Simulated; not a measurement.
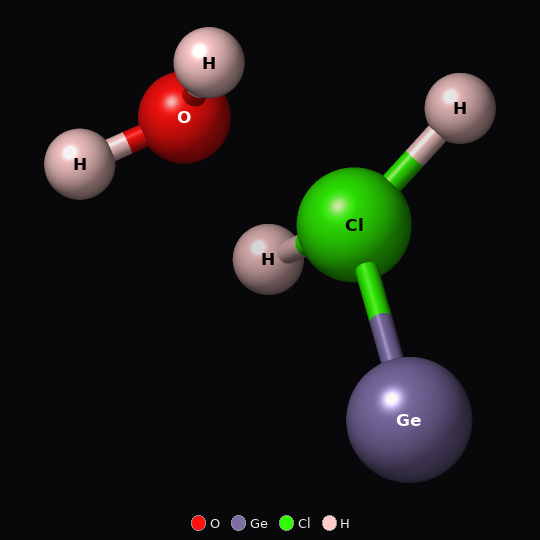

The picture shows the input geometry.

Input:

```yaml
crystal:
  periodic: [false, false, false]
  atoms:
    - {symbol: O, position_ang: [-0.881493, 0.306903, -0.636287]}
    - {symbol: Ge, position_ang: [0.762116, -1.997187, 0.818478]}
    - {symbol: Cl, position_ang: [0.739152, 0.060928, 0.484001]}
    - {symbol: H, position_ang: [-1.765124, 0.201208, -0.252073]}
    - {symbol: H, position_ang: [-0.895642, 0.000227, -1.555738]}
    - {symbol: H, position_ang: [0.339278, 0.782627, 1.527146]}
    - {symbol: H, position_ang: [1.631765, 0.482975, -0.407077]}
basis:
  gaussian: {orbitals: def2-SVP}
total_charge: 1
hamiltonian: {xc: pbe, dispersion: d4}
relax: {f_tol: 0.03, max_steps: 250}
```

Command:

```sh
dft run in.yaml --threads 2 --pin off --events-out ev --progress --plain --max-ram 4352MiB
```

What the program printed (its end):

```
mean field -71113.52338324 eV, -2613.3737818568 hartree, gradient 5.4e-5 eV, S^2 0.000000; 3 other end points of the search recorded, 0 dependent functions left out
the calculation of the forces begins
reference -71113.52342061 eV, -2613.3737832300 hartree; 30, 30 occupied and 54, 54 virtual orbitals, 921 factors
Total energy: -71113.62392453 eV, -2613.3774766810 hartree
Atom 0 at    -1.576325    -0.628064    -0.971310 Å, force     0.003849     0.003094     0.007658 eV/Å
Atom 1 at    -0.313795    -1.714252     0.278065 Å, force    -0.013564     0.009510    -0.013210 eV/Å
Atom 2 at     1.572045     0.644866     0.571317 Å, force     0.013323     0.018650     0.008732 eV/Å
Atom 3 at    -1.593187     0.335007    -1.157057 Å, force     0.008382    -0.006835     0.004052 eV/Å
Atom 4 at    -2.322889    -1.054315    -1.443760 Å, force     0.003472    -0.005441     0.001241 eV/Å
Atom 5 at     1.541830     0.416674     1.853879 Å, force     0.003742     0.000346    -0.001677 eV/Å
Atom 6 at     2.622373     1.837764     0.847315 Å, force    -0.019203    -0.019324    -0.006795 eV/Å
Dipole moment:    -0.398208     0.518367    -0.167165 e Å
```

Run time: the run behind this (7 atoms in its input) took 43 s (wall time) on 2 threads of Arm Neoverse V1. The host was shared, so the time is rough. The program was a development build.
